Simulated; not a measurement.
# GaAs3: the cost of one run

Method: DFT PBE, scalar-relativistic, plane waves, PAW, unless a step names another level.

10 further runs of the same task are left out: 2 that didn't finish, 8 set aside as unsound or not needed.

## Step 1: The formula and the candidates

Pauling electronegativities: Ga 1.81, As 2.18 (spread 0.37). No set of common oxidation states balances it. Tabulated atomic sizes suggest about 22 Å³/atom. 23 candidates were drawn, by swapping species into database cells of other compounds, at random by space group and Wyckoff sites, or by hand, as the table says:

```tsv
name	made from	space group no.	Wyckoff sites	atoms (primitive cell)	V (Å³/atom)
c01	database cell of Nb3Ir	223	Ga 2a; As 6c	8	24.8
c02	random	191	Ga 1a; As 2c, 1b	4	26.8
c03	database cell of Mg3Cd	225	Ga 4b; As 4a, 8c	4	25.6
c04	random	129	Ga 2c; As 4d, 2a	8	24.5
c05	database cell of AlCu3	59	Ga 2a; As 2b, 4e	8	20.1
c06	random	123	Ga 1c; As 2g, 1d	4	24.0
c07	random	156	Ga 1a; As 1b, 1c, 1b	4	23.0
c08	database cell of Tm3Mg	123	Ga 1a; As 2h, 1b	4	29.0
c09	database cell of ScCd3	194	Ga 2c; As 6h	8	21.1
c10	random	167	Ga 6b; As 18e	8	26.4
c11	built by hand: ordered GaGeTe-like quadruple layer, As-Ga-As-As	156	Ga 1b; As 1b, 1a, 1c	4	21.5
c12	built by hand: SnP3 (InP3)	166	Ga 6c; As 18h	8	21.5
c13	built by hand: GaAs(111) slab and grey-As bilayer intergrowth	156	Ga 1b, 1c; As 1b, 1c, 1a, 1a, 1b, 1c	8	21.5
c14	database cell of ScCu3	225	Ga 4a; As 4b, 8c	4	22.2
c15	database cell of Pd3Rh	139	Ga 2a; As 4d, 2b	4	23.0
c16	built by hand: ordered gamma-GaSe-like layer with Ga-As dumbbells	160	Ga 3a; As 3a, 3a, 3a	4	21.5
c17	database cell of GeP3	166	Ga 6c; As 18h	8	20.8
c18	random	191	Ga 1b; As 2e, 1a	4	25.8
c19	built by hand: skutterudite CoAs3	204	Ga 8c; As 24g	16	21.5
c20	database cell of Gd3I	221	Ga 1a; As 3c	4	22.8
c21	random	166	Ga 3a; As 9e	4	23.0
c22	random	191	Ga 2e; As 6l	8	24.5
c23	random	229	Ga 2a; As 6b	4	22.1
```

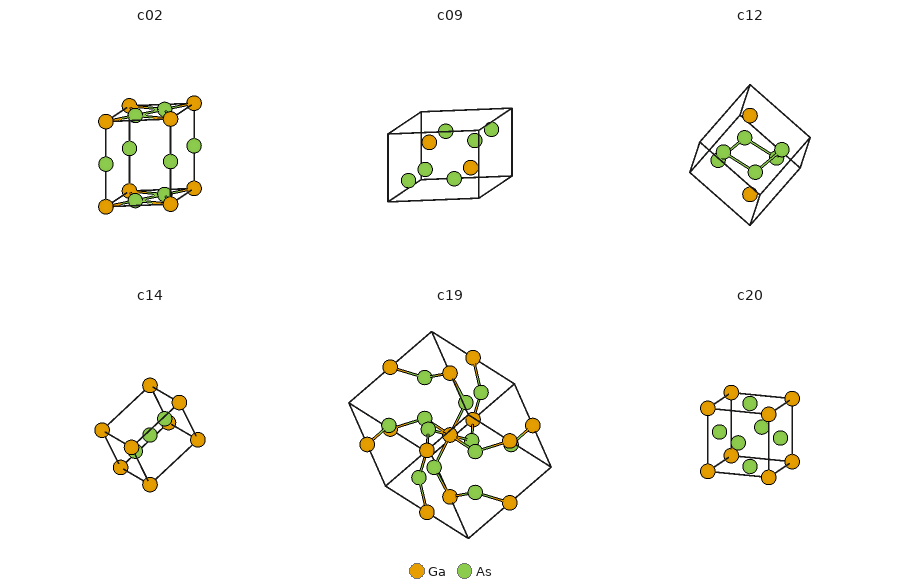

Some of the candidates, one cell each (gallium amber, arsenic green).

## Step 2: Screening run of c07

The input, input.yaml:

```yaml
crystal:
  lattice:
    - [3.83066431, 0.0, 0.0]
    - [-1.91533216, 3.31745261, 0.0]
    - [0.0, 0.0, 7.22687183]
  atoms:
    - { symbol: Ga, position: [0.66666667, 0.33333333, 0.14451996] }
    - { symbol: As, position: [0.0, 0.0, 0.55622182] }
    - { symbol: As, position: [0.33333333, 0.66666667, 0.81716809] }
    - { symbol: As, position: [0.0, 0.0, 0.15957608] }
basis:
  ecutwfc: 420
kpoints:
  mp_grid: { grid: [6, 6, 3] }
hamiltonian:
  xc: pbe
scf:
  occupations: { method: gaussian, width: 0.2 }
  lower_state_search: "off"
output:
  forces: true
  stress: true
  eigenvalues: true
relax:
  adjacent_minimum: "off"
  f_tol: 0.08
  max_steps: 16
  cell: { stress_tol: 0.8 }
```

Started as:

```console
$ dft run input.yaml --threads 1 --pin off --max-ram 2560MiB --backend cpu --events-out ev --progress --plain --runs-dir out
```

Q: Estimate wall time and peak memory on 1 thread of Arm Neoverse V2, shared host.

About 51 s, with a peak of 0.34 GiB.
